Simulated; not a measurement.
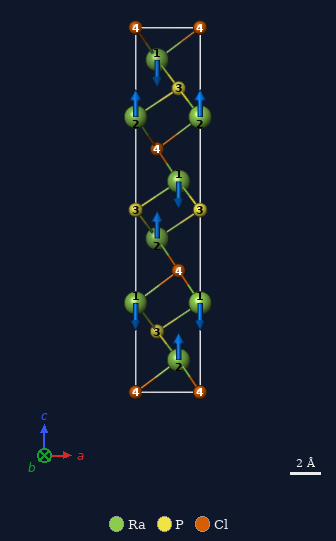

A relaxation of crystalline Ra₂PCl (built on the Ba2PCl-type type) (coarse preliminary run). The starting structure is drawn; blue arrows show the displacements (the part carried along by the change of the cell is left out), 10 times their true length.

The picture is a ball-and-stick view of the conventional cell (3 times the calculation's cell), seen along the b axis. Lengths and directions refer to the drawn axes.

Level of theory: DFT PBEsol, scalar-relativistic, plane waves, PAW. Set-up: plane-wave cutoff 600 eV; k-point mesh 4 × 4 × 4; occupations gaussian; smearing width 0.05 eV; no spin polarisation; cell relaxed at fixed volume; force threshold 0.04 eV/Å; at most 40 steps.

**Atoms of which element are displaced furthest, and by how much?**

Radium: up to 0.19 Å, against 0.00 Å for phosphorus.

**What did the optimiser do to the structure, and how much energy did it gain?**

Over 2 accepted moves (3 points after the start) the energy falls by 43.9 meV per atom. The largest force component goes from 0.93 to 0.0039 eV/Å. Pressure: −4.06 GPa at the start and −3.05 GPa at the end. The SCF was repeated once at an unchanged geometry on a basis and grid sized afresh for the cell, which shifted the energy by less than 0.05 meV per atom at most. The largest moves relative to the cell, 0.19 Å, are those of Ra1 and Ra2. Ra1 goes along −c. P and Cl stay in place. The drawn cell changes at constant volume: a = b 4.972 → 4.961 Å (−0.2 %), c 24.384 → 24.493 Å (+0.4 %). Some distances before and after: Ra1–Cl4 3.589 → 3.705 Å, Ra1–P3 3.448 → 3.347 Å. Bond angles that change, for instance: P3–Ra2–Cl4 176.8° → 171.8°, Cl4–Ra2–Cl4 87.7° → 84.1°, Ra1–Cl4–Ra2 92.3° → 95.9°. The space group stays R-3m (No. 166).

Run time: the PBEsol fixed-volume relaxation behind this (4 atoms in its input) needed 56 s on 4 threads (processor not recorded). The program was a development build.
